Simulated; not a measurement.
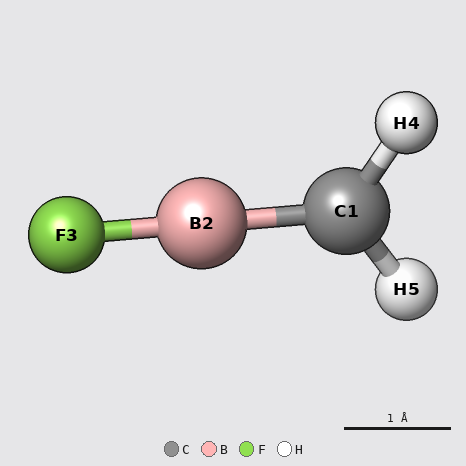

The atoms are numbered. Computed geometry: PBE-D4/def2-SVP optimisation. No frequency run is at hand to confirm it as a minimum.

### Describe the coordination of atom 2.

B2 has 2 neighbours (C1 at 1.39, F3 at 1.30 Å); the arrangement is linear.

### How are the neighbours of atom 1 arranged?

C1 has 3 neighbours (B2 at 1.39, H4 at 1.10, H5 at 1.10 Å); the arrangement is trigonal planar.

Cost: the calculation behind this (5 atoms in its input) needed 3.7 s of wall time on 2 threads of Intel Xeon Platinum 8488C. The host was shared, and the program was a development build.
